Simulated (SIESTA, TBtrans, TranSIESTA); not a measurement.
## Green-function transport: two Pb(111) faces with their outer planes 3.7 Å apart

Wanted: T(E) and the current-voltage curve of two Pb(111) faces with their outer planes 3.7 Å apart. The current runs along the third cell vector; the first and last atoms are layers of the leads.

Method: PBEsol, numerical atomic orbitals (DZP), PseudoDojo norm-conserving files converted to PSML; Green functions with half-infinite leads, in the first sound run; inputs show where later runs differ, in SIESTA 5.4.2, TranSIESTA 5.4.2 and TBtrans 5.4.2.

**1. The starting structure**

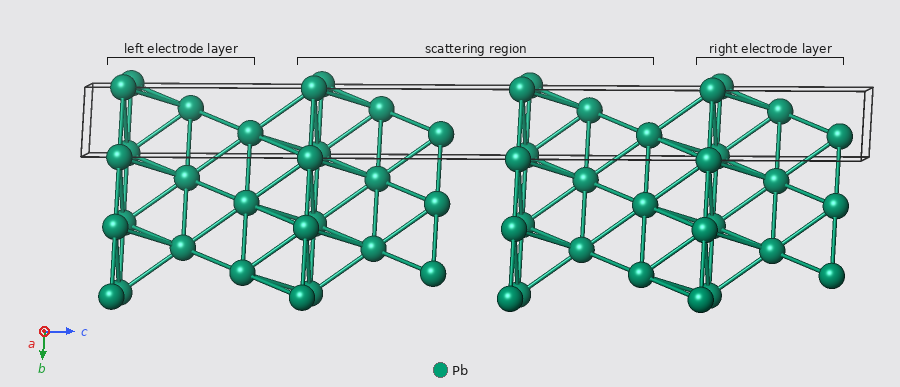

The starting structure, seen from the side, with the c axis across the page (lead teal). 1×3×1 cells are drawn. Some periodic images of atoms are drawn too.

The cell holds 12 atoms: 12 Pb. Its edges and angles: a = 3.557 Å, b = 3.557 Å, c = 35.645 Å, α = 90.0°, β = 90.0°, γ = 60.0°. Regions: left electrode layer, 3 atoms (3 Pb); scattering region, 6 atoms (6 Pb); right electrode layer, 3 atoms (3 Pb). The structure's axis is c.

Coordinates:

```xyz
12
Lattice="3.5567 0.0000 0.0000 1.7784 3.0802 0.0000 0.0000 0.0000 35.6448" Properties=species:S:1:pos:R:3 pbc="T T T"
Pb    0.0000    0.0000    1.4520
Pb    1.7784    1.0267    4.3561
Pb    3.5567    2.0535    7.2602
Pb    0.0000    0.0000   10.1643
Pb    1.7784    1.0267   13.0683
Pb    3.5567    2.0535   15.9724
Pb    0.0000    0.0000   19.6724
Pb    1.7784    1.0267   22.5765
Pb    3.5567    2.0535   25.4805
Pb    0.0000    0.0000   28.3846
Pb    1.7784    1.0267   31.2887
Pb    3.5567    2.0535   34.1928
```

**2. The electrode**

The half-infinite leads enter through self-energies, which come from the Hamiltonian of one bulk principal layer. This run also gives the lead's Fermi level, to which the junction is matched.

The input, ELEC.fdf:

```
SystemLabel ELEC
NumberOfAtoms 3
NumberOfSpecies 1
%block ChemicalSpeciesLabel
  1 82 Pb
%endblock ChemicalSpeciesLabel
LatticeConstant 1.0 Ang
%block LatticeVectors
  3.556747 0.000000 0.000000
  1.778374 3.080233 0.000000
  0.000000 0.000000 8.712216
%endblock LatticeVectors
AtomicCoordinatesFormat Ang
%block AtomicCoordinatesAndAtomicSpecies
  0.000000 0.000000 1.452036 1
  1.778374 1.026744 4.356108 1
  3.556747 2.053489 7.260180 1
%endblock AtomicCoordinatesAndAtomicSpecies
XC.Functional GGA
XC.Authors PBEsol
PAO.BasisSize DZP
PAO.EnergyShift 0.01 Ry
PAO.SplitNorm 0.15
Mesh.Cutoff 250 Ry
ElectronicTemperature 300 K
Spin non-polarized
MaxSCFIterations 200
SCF.MustConverge true
SCF.DM.Tolerance 0.0001
SCF.H.Tolerance 0.001 eV
SCF.Mixer.Method Pulay
SCF.Mixer.Weight 0.05
SCF.Mixer.History 10
WriteMullikenPop 1
%block kgrid.MonkhorstPack
  8 0 0 0.0
  0 8 0 0.0
  0 0 12 0.0
%endblock kgrid.MonkhorstPack
Diag.ParallelOverK true
TS.HS.Save true
TS.DE.Save true
```

The run is started by

```console
OMP_NUM_THREADS=1 mpirun -n 4 siesta ELEC.fdf > main.lead.out
```

The program printed:

```text
[set-up: chosen lines alone; mixer, timer, moment and ruler lines and repeats of a warning are left out throughout]
                           *  WELCOME TO SIESTA  *
reinit: Reading from file ELEC.fdf
reinit: System Label: ELEC
Semicore shell(s) with 10 electrons included in the valence for Pb
%block PAO.Basis                 # Define Basis set
# WARNING: This information might be incomplete!
Pb                    4                    # Species label, number of l-shells
 n=6   0   2                         # n, l, Nzeta
   5.447      3.940
   1.000      1.000
 n=6   1   2                         # n, l, Nzeta
   7.565      5.602
   1.000      1.000
 n=5   2   1                         # n, l, Nzeta
   3.677
   1.000
 n=6   2   1                         # n, l, Nzeta
   7.565
   1.000
%endblock PAO.Basis
siesta: System type = bulk
initatomlists: Number of atoms, orbitals, and projectors:      3    54    54
redata: Spin configuration                          = none
redata: Mesh Cutoff                                 =   250.0000 Ry
redata: Max. number of SCF Iter                     =      200
Total number of electrons:    42.000000
siesta: k-grid: Number of k-points = 424
Attempting to read DM from file... Failed...
InitMesh: MESH = 30 x 30 x 90 = 81000
InitMesh: Mesh cutoff (required, used) =   250.000   262.167 Ry
[...]
iscf     Eharris(eV)        E_KS(eV)     FreeEng(eV)     dDmax    Ef(eV) dHmax(eV)
   scf:    1    -5736.602476    -5733.417051    -5733.420522  0.557662 -3.067631  2.829397
   scf:    2    -5733.560311    -5733.489094    -5733.492583  0.012471 -3.084137  2.626113
   scf:    3    -5734.229154    -5733.918419    -5733.922844  0.134823 -3.300343  0.056226
   scf:    4    -5733.915846    -5733.917401    -5733.921912  0.008354 -3.317384  0.130278
   scf:    5    -5733.919396    -5733.918510    -5733.922966  0.005516 -3.311413  0.017073
   scf:    6    -5733.918527    -5733.918518    -5733.922973  0.000170 -3.311221  0.013594
   scf:    7    -5733.918554    -5733.918538    -5733.922984  0.000635 -3.310496  0.000068
mix: Pulay -- inversion failed, > SVD [rank/size] 3 / 6
   scf:    8    -5733.918538    -5733.918538    -5733.922985  0.000012 -3.310486  0.000150
SCF Convergence by DM+H criterion
max |DM_out - DM_in|         :     0.0000118414
max |H_out - H_in|      (eV) :     0.0001501067
SCF cycle converged after 8 iterations
[...]
siesta: E_KS(eV) =            -5733.9185
[...]
Max    0.000000    constrained
[...]
siesta: Final energy (eV):
siesta:  Band Struct. =    -714.580246
siesta:       Kinetic =    2796.495242
siesta:       Hartree =    1052.562942
siesta:         Edftu =       0.000000
siesta:       Eso     =       0.000000
siesta:    Ext. field =       0.000000
siesta:         Exch. =   -1502.024732
siesta:         Corr. =    -111.903474
siesta:     Bulk bias =       0.000000
siesta:   Exch.-corr. =   -1613.928205
siesta:  Ion-electron =   -4694.267381
siesta:       Ion-ion =   -3274.781135
siesta:       Ekinion =       0.000000
siesta: D3 dispersion =       0.000000
siesta:         Total =   -5733.918538
siesta:         Fermi =      -3.310486
[...]
WARNING: BASIS_ENTHALPY and BASIS_HARRIS_ENTHALPY files are deprecated. They will be removed in future releases.
[...]
Mulliken Atomic Populations:
Atom #   charge [q] valence [e]  Species
     1     0.000000   14.000000  Pb
     2    -0.000000   14.000000  Pb
     3    -0.000000   14.000000  Pb
--------------------
 Total    -0.000000
[...]
Job completed
Job completed
```

Run time: 5 s. Hardware: 4 MPI ranks of Arm Neoverse V2, shared host; peak memory 0.66 GiB.

This step gave:

```yaml
free_energy: -5733.9230 eV
fermi_energy: -3.310 eV
orbitals: 54
largest_coupling_past_the_next_principal_layer: 0 eV
```

SIESTA lists orbital radii in bohr. The longest on the lead's atoms, 7.57 bohr, is 4.00 Å, so two such orbitals overlap up to 8.01 Å; the nearest atoms of layers two apart are 11.80 Å apart. The projectors of the pseudopotentials let the Hamiltonian reach a little farther than the overlap.

A principal layer may touch only the next one. The stored Hamiltonian has no element past the next layer.

**3. The junction at zero bias**

This step: PBEsol, numerical atomic orbitals (DZP), PseudoDojo norm-conserving files converted to PSML; open system by non-equilibrium Green functions (TranSIESTA 5.4.2).

The scattering region is made self-consistent with the leads attached; the density comes from a contour in the complex plane, and the charge is free to flow in or out.

The input, DEV.fdf:

```
SystemLabel DEV
NumberOfAtoms 12
NumberOfSpecies 1
%block ChemicalSpeciesLabel
  1 82 Pb
%endblock ChemicalSpeciesLabel
LatticeConstant 1.0 Ang
%block LatticeVectors
  3.556747 0.000000 0.000000
  1.778374 3.080233 0.000000
  0.000000 0.000000 35.644790
%endblock LatticeVectors
AtomicCoordinatesFormat Ang
%block AtomicCoordinatesAndAtomicSpecies
  0.000000 0.000000 1.452036 1
  1.778374 1.026744 4.356108 1
  3.556747 2.053489 7.260180 1
  0.000000 0.000000 10.164251 1
  1.778374 1.026744 13.068323 1
  3.556747 2.053489 15.972395 1
  0.000000 0.000000 19.672395 1
  1.778374 1.026744 22.576467 1
  3.556747 2.053489 25.480539 1
  0.000000 0.000000 28.384611 1
  1.778374 1.026744 31.288683 1
  3.556747 2.053489 34.192754 1
%endblock AtomicCoordinatesAndAtomicSpecies
XC.Functional GGA
XC.Authors PBEsol
PAO.BasisSize DZP
PAO.EnergyShift 0.01 Ry
PAO.SplitNorm 0.15
Mesh.Cutoff 250 Ry
ElectronicTemperature 300 K
Spin non-polarized
MaxSCFIterations 200
SCF.MustConverge true
SCF.DM.Tolerance 0.002
SCF.H.Tolerance 0.03 eV
TS.SCF.DM.Tolerance 0.0001
TS.SCF.H.Tolerance 2.205e-04 Ry
SCF.Mixer.Method Pulay
SCF.Mixer.Weight 0.05
SCF.Mixer.History 10
WriteMullikenPop 1
%block kgrid.MonkhorstPack
  8 0 0 0.0
  0 8 0 0.0
  0 0 2 0.0
%endblock kgrid.MonkhorstPack
%block TS.Elecs
  Left
  Right
%endblock TS.Elecs
%block TS.Elec.Left
  HS ELEC.TSHS
  DM-init bulk
  chemical-potential Left
  semi-inf-direction -A3
  electrode-position 1
  bulk true
  Eta 0.0001 eV
  Out-of-core true
  tbt.Out-of-core false
%endblock TS.Elec.Left
%block TS.Elec.Right
  HS ELEC.TSHS
  DM-init bulk
  chemical-potential Right
  semi-inf-direction +A3
  electrode-position end -1
  bulk true
  Eta 0.0001 eV
  Out-of-core true
  tbt.Out-of-core false
%endblock TS.Elec.Right
%block TS.ChemPots
  Left
  Right
%endblock TS.ChemPots
%block TS.ChemPot.Left
  mu V/2
  contour.eq
    begin
      C-Left
      T-Left
    end
%endblock TS.ChemPot.Left
%block TS.Contour.C-Left
  part circle
  from -40.0 eV + V/2 to -10 kT + V/2
  points 25
  method g-legendre
%endblock TS.Contour.C-Left
%block TS.Contour.T-Left
  part tail
  from prev to inf
  points 10
  method g-fermi
%endblock TS.Contour.T-Left
%block TS.ChemPot.Right
  mu -V/2
  contour.eq
    begin
      C-Right
      T-Right
    end
%endblock TS.ChemPot.Right
%block TS.Contour.C-Right
  part circle
  from -40.0 eV - V/2 to -10 kT - V/2
  points 25
  method g-legendre
%endblock TS.Contour.C-Right
%block TS.Contour.T-Right
  part tail
  from prev to inf
  points 10
  method g-fermi
%endblock TS.Contour.T-Right
TS.Elecs.Neglect.Principal true
TS.Contours.Eq.Pole 2.5 eV
%block TS.Contours.nEq
  neq
%endblock TS.Contours.nEq
%block TS.Contour.nEq.neq
  part line
  from -|V|/2 - 5 kT to |V|/2 + 5 kT
  delta 0.02 eV
  method mid-rule
%endblock TS.Contour.nEq.neq
Diag.ParallelOverK true
SaveElectrostaticPotential true
DM.UseSaveDM true
SolutionMethod transiesta
TS.Voltage 0 eV
TS.SCF.dQ.Converge false
TS.Contours.nEq.Eta 0.005 eV
```

The run is started by

```console
OMP_NUM_THREADS=1 mpirun -n 4 siesta DEV.fdf > main.scf0.out
```

The program printed:

```text
[set-up: chosen lines alone; mixer, timer, moment and ruler lines and repeats of a warning are left out throughout]
                           *  WELCOME TO SIESTA  *
reinit: Reading from file DEV.fdf
reinit: System Label: DEV
Semicore shell(s) with 10 electrons included in the valence for Pb
# WARNING: This information might be incomplete!
siesta: System type = bulk
initatomlists: Number of atoms, orbitals, and projectors:     12   216   216
redata: Spin configuration                          = none
redata: Mesh Cutoff                                 =   250.0000 Ry
redata: Max. number of SCF Iter                     =      200
Total number of electrons:   168.000000
siesta: k-grid: Number of k-points = 77
Electrode: Left has very few k-points in the semi-infinite direction, at least 20 is recommended.
ts: Voltage                                         =    0.0000 Volts
ts: Electronic temperature                          =  300.000000 K
ts: Solution method                                 =    BTD
ts:           >> Electrodes <<
ts: >> Left
ts:   Semi-infinite direction for electrode         = negative wrt. E3
ts:   Chemical shift                                =    0.000000 eV
ts:   Electronic temperature                        =  300.000000 K
ts:   Bulk H, S in electrode region                 =    T
ts: >> Right
ts:   Semi-infinite direction for electrode         = positive wrt. E3
ts:   Chemical shift                                =    0.000000 eV
ts:   Electronic temperature                        =  300.000000 K
ts:   Bulk H, S in electrode region                 =    T
ts:            >> Residual contour <<
ts:    Number of poles                              =   16
ts:          >> Equilibrium contour <<
 Left principal cell is perfect!
 Right principal cell is perfect!
Attempting to read DM, EDM from TSDE file... Failed...
Attempting to read DM from file... Failed...
transiesta: Initialization run using siesta
InitMesh: MESH = 30 x 30 x 360 = 324000
InitMesh: Mesh cutoff (required, used) =   250.000   262.167 Ry
[...]
iscf     Eharris(eV)        E_KS(eV)     FreeEng(eV)     dDmax    Ef(eV) dHmax(eV)
   scf:    1   -22946.669762   -22933.196318   -22933.211900  0.562288 -3.084942  4.729316
   scf:    2   -22928.421022   -22932.105205   -22932.122173  0.039412 -3.019780 22.044319
   scf:    3   -22934.230010   -22933.443940   -22933.460333  0.009924 -3.086486 10.702202
   scf:    4   -22934.556748   -22934.051110   -22934.067027  0.021597 -3.171070  5.978816
   scf:    5   -22936.132935   -22935.183937   -22935.200618  0.081571 -3.519293  3.882787
   scf:    6   -22935.494843   -22935.376733   -22935.393509  0.039268 -3.747470  0.191226
   scf:    7   -22935.389190   -22935.385342   -22935.401926  0.005738 -3.756975  0.125885
   scf:    8   -22935.373794   -22935.382322   -22935.398886  0.005832 -3.790514  0.569906
   scf:    9   -22935.380460   -22935.381492   -22935.398040  0.000784 -3.796003  0.567861
   scf:   10   -22935.387985   -22935.385080   -22935.401620  0.001951 -3.786436  0.301904
   scf:   11   -22935.385862   -22935.385760   -22935.402363  0.002558 -3.771721  0.503960
   scf:   12   -22935.355484   -22935.378658   -22935.395141  0.002734 -3.776937  1.373591
   scf:   13   -22935.385403   -22935.387007   -22935.403579  0.001289 -3.772654  0.097367
   scf:   14   -22935.387097   -22935.387100   -22935.403674  0.000358 -3.771705  0.002189
SCF Convergence by DM+H criterion
max |DM_out - DM_in|         :     0.0003577341
max |H_out - H_in|      (eV) :     0.0021885125
SCF cycle converged after 14 iterations
[...]
*  WELCOME TO TRANSIESTA  *
[...]
transiesta: Initializing bulk DM in electrodes.
[...]
transiesta: Charge distribution, target =    168.00000
Total charge                  [Q]  :    167.99577
Device                        [D]  :     83.44618
Left                          [E1] :    41.44341
Left                 / device [C1] :     0.55309
Right                         [E2] :    41.44341
Right                / device [C2] :     0.55309
Other                         [O]  :      0.55659
Excess charge                [dQ]  : -4.22773E-03
ts-q:         D        E1        C1        E2        C2         dQ
ts-q:    83.518    41.443     0.677    41.443     0.677  0.315E+00
[...]
iscf     Eharris(eV)        E_KS(eV)     FreeEng(eV)     dDmax    Ef(eV) dHmax(eV)
ts-scf:    1   -26211.001725   -26208.764738   -26208.764738  0.069824 -3.771705  3.806344
ts-q:    84.214    41.443    -2.030    41.443    -2.030 -0.440E+01
ts-scf:    2   -25766.327894   -26073.712421   -26073.712421  0.680709 -3.771705 53.359284
ts-q:    83.482    41.443     0.613    41.443     0.613  0.152E+00
ts-scf:    3   -26244.326545   -26207.376017   -26207.376017  0.708836 -3.771705  1.844268
ts-q:    83.463    41.443     0.598    41.443     0.596  0.100E+00
ts-scf:    4   -26206.523134   -26206.958199   -26206.958199  0.009779 -3.771705  1.285418
ts-q:    83.456    41.443     0.565    41.443     0.579  0.443E-01
ts-scf:    5   -26205.769263   -26206.384869   -26206.384869  0.015901 -3.771705  1.160198
ts-q:    83.456    41.443     0.570    41.443     0.570  0.403E-01
ts-scf:    6   -26206.302317   -26206.347514   -26206.347514  0.004494 -3.771705  0.487920
ts-q:    83.446    41.443     0.559    41.443     0.559  0.837E-02
ts-scf:    7   -26205.752553   -26206.058577   -26206.058577  0.005375 -3.771705  0.095808
ts-q:    83.441    41.443     0.548    41.443     0.548 -0.194E-01
ts-scf:    8   -26205.459569   -26205.767759   -26205.767759  0.004209 -3.771705  0.261006
ts-q:    83.442    41.443     0.553    41.443     0.554 -0.736E-02
ts-scf:    9   -26206.015715   -26205.889253   -26205.889253  0.003224 -3.771705  0.110156
ts-q:    83.446    41.443     0.560    41.443     0.559  0.880E-02
ts-scf:   10   -26206.202966   -26206.043239   -26206.043239  0.003295 -3.771705  0.108123
ts-q:    83.447    41.443     0.559    41.443     0.559  0.799E-02
ts-scf:   11   -26206.004905   -26206.024251   -26206.024251  0.000413 -3.771705  0.086131
ts-q:    83.446    41.443     0.557    41.443     0.557  0.319E-02
ts-scf:   12   -26205.932306   -26205.979386   -26205.979386  0.000992 -3.771705  0.027424
ts-q:    83.443    41.443     0.554    41.443     0.554 -0.520E-02
ts-scf:   13   -26205.821575   -26205.902599   -26205.902599  0.001791 -3.771705  0.073333
ts-q:    83.445    41.443     0.556    41.443     0.556  0.975E-03
ts-scf:   14   -26206.026537   -26205.963278   -26205.963278  0.001071 -3.771705  0.002496
ts-q:    83.445    41.443     0.556    41.443     0.556  0.717E-03
ts-scf:   15   -26205.958356   -26205.960874   -26205.960874  0.000055 -3.771705  0.000920
SCF Convergence by DM+H criterion
max |DM_out - DM_in|         :     0.0000551766
max |H_out - H_in|      (eV) :     0.0009204623
     Q(TS) - Q(dev)          :     0.0007171521
SCF cycle converged after 15 iterations
[...]
siesta: E_KS(eV) =           -22935.3590
[...]
Max    0.179638    constrained
[...]
Max    0.179638    constrained
[...]
transiesta: Charge distribution, target =    168.00000
Total charge                  [Q]  :    168.00072
Device                        [D]  :     83.44507
Left                          [E1] :    41.44341
Left                 / device [C1] :     0.55612
Right                         [E2] :    41.44341
Right                / device [C2] :     0.55612
Other                         [O]  :      0.55659
Excess charge                [dQ]  :  7.17152E-04
[...]
siesta: Final energy (eV):
siesta:  Band Struct. =   -2934.226282
siesta:       Kinetic =   11186.754991
siesta:       Hartree =    4536.677539
siesta:         Edftu =       0.000000
siesta:       Eso     =       0.000000
siesta:    Ext. field =       0.000000
siesta:         Exch. =   -6007.394705
siesta:         Corr. =    -447.315332
siesta:     Bulk bias =       0.000000
siesta:   Exch.-corr. =   -6454.710036
siesta:  Ion-electron =  -19508.020641
siesta:       Ion-ion =  -12696.060822
siesta:       Ekinion =       0.000000
siesta: D3 dispersion =       0.000000
siesta:         Total =  -22935.358970
ts:         E-dN  =       0.000000
ts:     Band Stru =   -1471.053805
ts:       Kinetic =    5597.500410
ts:      Ion-elec =  -17189.367964
ts:         Total =  -26205.960874
siesta:         Fermi =      -3.771705
siesta: Atomic forces (eV/Ang):
siesta:      1    0.000000    0.000000    0.001601
siesta:      2   -0.000001    0.000000   -0.006130
siesta:      3   -0.000002   -0.000002   -0.091138
siesta:      4   -0.000001   -0.000001   -0.000152
siesta:      5   -0.000000    0.000001    0.098085
siesta:      6   -0.000001   -0.000001    0.179638
siesta:      7    0.000001    0.000000   -0.179637
siesta:      8   -0.000001    0.000000   -0.098079
siesta:      9    0.000002    0.000000    0.000145
siesta:     10    0.000002    0.000002    0.091144
siesta:     11   -0.000000    0.000000    0.006124
siesta:     12    0.000000   -0.000000   -0.001602
siesta: ----------------------------------------
siesta:    Tot   -0.000001    0.000000   -0.000001
[...]
WARNING: BASIS_ENTHALPY and BASIS_HARRIS_ENTHALPY files are deprecated. They will be removed in future releases.
[...]
Mulliken Atomic Populations:
Atom #   charge [q] valence [e]  Species
     1     0.000000   14.000000  Pb
     2     0.000053   13.999947  Pb
     3     0.000185   13.999815  Pb
     4    -0.001636   14.001636  Pb
     5    -0.008928   14.008928  Pb
     6     0.009967   13.990033  Pb
     7     0.009967   13.990033  Pb
     8    -0.008928   14.008928  Pb
     9    -0.001635   14.001635  Pb
    10     0.000184   13.999816  Pb
    11     0.000053   13.999947  Pb
    12    -0.000000   14.000000  Pb
--------------------
 Total    -0.000717
[...]
Job completed
Job completed
```

The job ended after 46 s (4 MPI ranks; peak memory 0.87 GiB).

Numbers from this step:

- orbitals: 216
- excess charge of the open region: 7.17e-4 e

The potential energy less E_F, planar mean oscillates, so the rows of the table below give means over windows of 2.97 Å about each position, cut where the curve ends. Its maxima inside the range that stand out by 2 % of the span (Å: eV): 2.9: 1.52, 5.8: 1.53, 8.7: 1.54, 11.7: 1.50, 14.5: 1.53, 17.8: 3.29, 21.1: 1.55, 24.1: 1.53, 27.0: 1.46, 29.8: 1.53, 32.8: 1.52. Its minima: 1.4: -13.2, 4.4: -13.4, 7.2: -13.3, 10.2: -13.3, 13.1: -13.4, 15.9: -13.3, 19.7: -13.3, 22.6: -13.4, 25.4: -13.3, 28.4: -13.3, 31.3: -13.4, 34.2: -13.3.

Electrostatic, planar mean. The potential energy less E_F, planar mean by z; means over each step:

```csv
z (Å),"potential energy less E_F, planar mean (eV)"
1.49,-4.84
4.46,-4.84
7.42,-4.84
10.39,-4.85
13.36,-4.85
16.33,-4.45
19.30,-4.44
22.27,-4.85
25.24,-4.85
28.21,-4.84
31.18,-4.84
34.15,-5.05
```

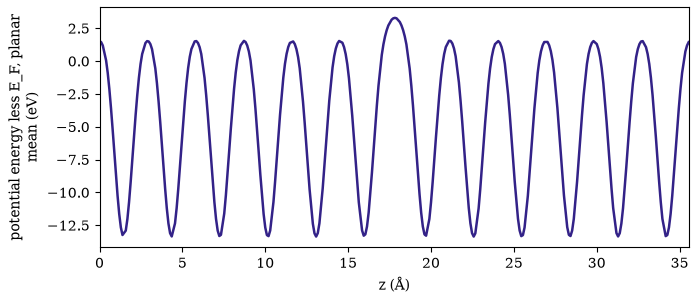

Potential energy less E_F, planar mean against z.

The open region is not held to a fixed charge; it ends 7.2e-4 electron over neutrality, which is small.

[end of part 1 of 3]

[Logs are printed without paths, hosts, clocks, repeated set-up lines and the standing remarks that a program may print on its own settings, such as how far it seeks lower states.]

[Hosts, paths, dates, database ids (printed as entryN), source tags and the programs' standing remarks are cut or masked in the printed files.]

[The hand estimate by Mott's formula is printed only where it lies within 25 % of the full integral.]
